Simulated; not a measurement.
# MoSi₂P₄ bilayer from above and from the side

MoSi₂P₄ bilayer; a = 3.413 Å in the plane. Cell and atoms were relaxed with PBE with D3(BJ) dispersion.

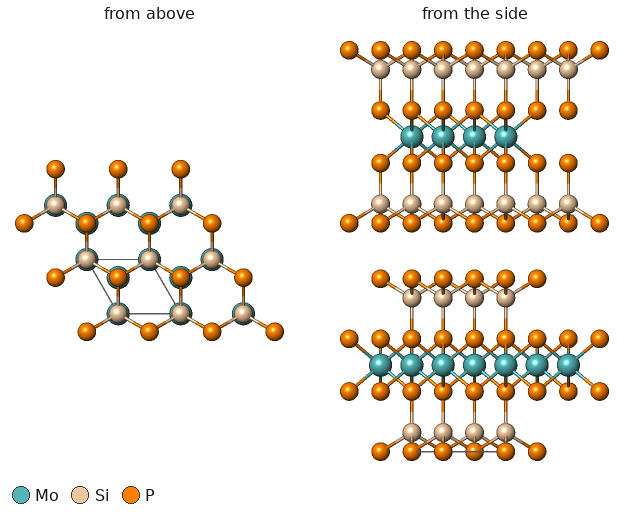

Two layers lie on one another. The gap between them, from the highest nuclei of one to the lowest of the next, measures 3.03 Å, and no bonds cross it. The closest atoms on its two sides are 3.61 Å apart. Each Mo has six P neighbours, 2.44 Å away, at the corners of a trigonal prism. Around each Si lie four P, 2.23–2.24 Å away. Seen from above, the lower neighbours of Mo hide right under the upper ones, as in any trigonal prism that stands upright.

The run (cell relaxation, PBE-D3(BJ), Si2MoP4, 14 atoms, k-mesh 12×12×1, cutoff 420 eV) took 2.6 min on 4 threads of Intel Xeon Platinum 8375C at 2.90GHz (Ice Lake), shared host.
